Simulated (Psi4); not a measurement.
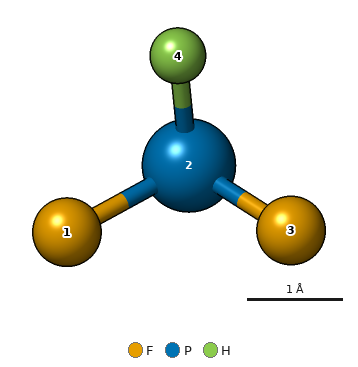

*The input geometry (ball-and-stick view, seen on its broad side; atoms are numbered from 1 in the order of the input).*

Bond lengths as drawn: F–P 1.62 Å and H–P 1.42 Å.

**PHF2: property calculation**

PHF2 (difluorophosphine), SMILES FPF, computed with TPSSh/aug-cc-pVTZ, RKS (Psi4 1.11).

The run did not end well. The geometry comes from this level: GFN2-xTB.

Input (job.py)
```python
import psi4

psi4.set_memory('1600 MB')
psi4.set_num_threads(1)
psi4.set_output_file('f2hp.out', False)

molecule = psi4.geometry("""
0 1
F      1.200700     0.603880    -0.244050
P     -0.020800    -0.433020    -0.460000
F     -1.177160     0.665480    -0.195640
H     -0.002740    -0.836340     0.899690
units angstrom
""")

options = {'basis': 'aug-cc-pVTZ', 'reference': 'rks', 'scf_type': 'cd'}
psi4.set_options(options)

energy_value, wavefunction = psi4.energy("tpssh", molecule=molecule, return_wfn=True)
psi4.oeprop(wavefunction, "MAYER_INDICES", "MBIS_CHARGES")
print('E =', round(energy_value, 9))
```

Command:
```bash
python job.py
```

Log
```
Psi4 1.11 release

   => Loading Basis Set <=

    Name: AUG-CC-PVTZ
    Role: ORBITAL
    Keyword: BASIS

         ---------------------------------------------------------
                                   SCF
                              RKS Reference
                        1 Threads,   1525 MiB Core
         ---------------------------------------------------------

  ==> Geometry <==

    Molecular point group: c1
    Full point group: C1

    Geometry (in Angstrom), charge = 0, multiplicity = 1:

       Center              X                  Y                   Z               Mass
    ------------   -----------------  -----------------  -----------------  -----------------
         F            1.203555070974     0.462969788180     0.065968668080    18.998403162730
         P           -0.017944929026    -0.573930211820    -0.149981331920    30.973761998420
         F           -1.174304929026     0.524569788180     0.114378668080    18.998403162730
         H            0.000115070974    -0.977250211820     1.209708668080     1.007825032230

  Running in c1 symmetry.

  Rotational constants: A =      0.73525  B =      0.30261  C =      0.22550 [cm^-1]
  Rotational constants: A =  22042.27510  B =   9071.98574  C =   6760.21806 [MHz]
  Nuclear repulsion =  116.320293508718024

  Charge       = 0
  Multiplicity = 1
  Electrons    = 34
  Nalpha       = 17
  Nbeta        = 17

  ==> Algorithm <==

  SCF Algorithm Type is CD.
  DIIS enabled.
  MOM disabled.
  Fractional occupation disabled.
  Guess Type is SAD.
  Energy threshold   = 1.00e-06
  Density threshold  = 1.00e-06
  Integral threshold = 1.00e-12

  ==> Primary Basis <==

  Basis Set: AUG-CC-PVTZ
    Blend: AUG-CC-PVTZ
    Number of shells: 53
    Number of basis functions: 165
    Number of Cartesian functions: 194
    Spherical Harmonics?: true
    Max angular momentum: 3

  ==> DFT Potential <==

   => LibXC <=

    Version 7.1.2

   => Composite Functional: TPSSH <=

    TPSSh Hyb-GGA Exchange-Correlation Functional

    Deriv               =              1
    GGA                 =           TRUE
    Meta                =           TRUE

    Exchange Hybrid     =           TRUE
    MP2 Hybrid          =          FALSE

   => Exchange Functionals <=

    0.9000   Tao, Perdew, Staroverov & Scuseria

   => Exact (HF) Exchange <=

    0.1000               HF

   => Correlation Functionals <=

    1.0000   Tao, Perdew, Staroverov & Scuseria

   => LibXC Density Thresholds  <==

    XC_HYB_MGGA_XC_TPSSH:  1.00E-15

   => Molecular Quadrature <=

    Radial Scheme          =       TREUTLER
    Pruning Scheme         =           NONE
    Nuclear Scheme         =       TREUTLER

    Blocking Scheme        =         OCTREE
    BS radius alpha        =              1
    Pruning alpha          =              1
    Radial Points          =             75
    Spherical Points       =            302
    Total Points           =          88692
    Total Blocks           =            700
    Max Points             =            255
    Max Functions          =            165
    Weights Tolerance      =       1.00E-15

  ==> Integral Setup <==
```

Standard output
```
Traceback (most recent call last):
  [frames left out]
RuntimeError:
Fatal Error: Cholesky: Memory constraints exceeded. Fire your theorist.
```

What the run reported

| quantity | value |
| --- | --- |
| outcome | ended with an error |
| hardware | 1 thread of Intel Xeon (Granite Rapids), 64 GiB of memory available, shared host |
| wall time | 9.6 s |
| peak memory | 0.43 GiB |

What went wrong

The run ended with an error: “Fatal Error: Cholesky: Memory constraints exceeded. Fire your theorist.”
